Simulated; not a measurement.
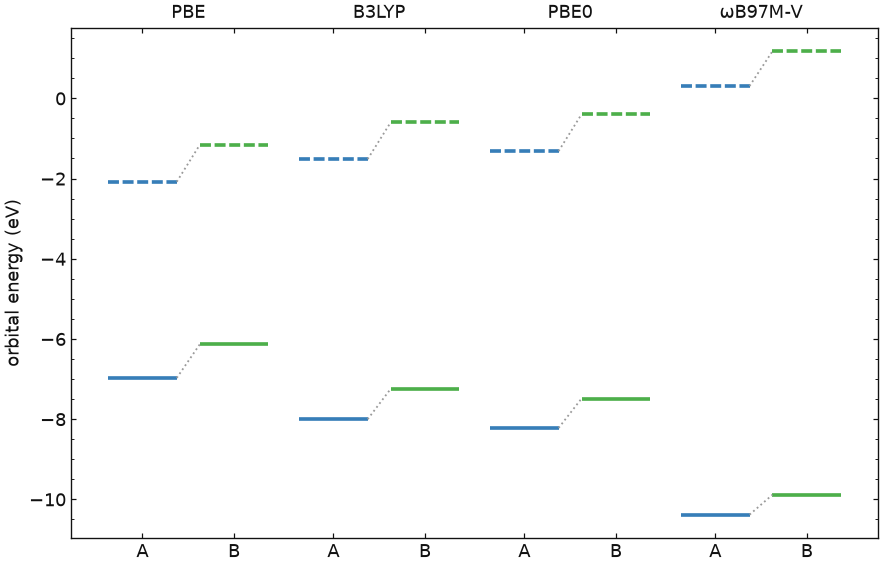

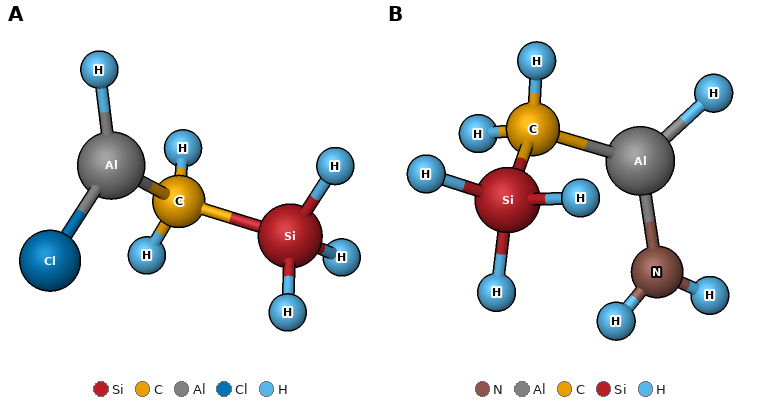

One change: A, CH₆AlClSi (SMILES [SiH3][CH2][AlH][Cl]), becomes B, CH₈AlNSi (SMILES [NH2][AlH][CH2][SiH3]). Cl on Al is replaced by NH₂. HOMO (solid) and LUMO (dashed) computed in def2-TZVPP at PBE0-D4/def2-TZVP geometries, both minima by their frequencies, gas phase. Empty levels above zero depend strongly on the basis.

Question: What does the change do to HOMO and LUMO?

Answer: PBE: the HOMO rises by 0.83 eV, the LUMO rises by 0.92 eV, and the separation goes from 4.89 to 4.98 eV. B3LYP: the HOMO rises by 0.75 eV, the LUMO rises by 0.91 eV, and the separation goes from 6.49 to 6.65 eV. PBE0: the HOMO rises by 0.73 eV, the LUMO rises by 0.92 eV, and the separation goes from 6.90 to 7.09 eV. ωB97M-V: the HOMO rises by 0.50 eV, the LUMO rises by 0.87 eV, and the separation goes from 10.69 to 11.06 eV.

Question: Do the functionals agree on the effect?

Answer: They agree on the direction for both levels; the HOMO shift lies between 0.50 and 0.83 eV and the LUMO shift between 0.87 and 0.92 eV, while the separations themselves differ by up to 6.1 eV between functionals.

Note: one conformer of each flexible molecule.
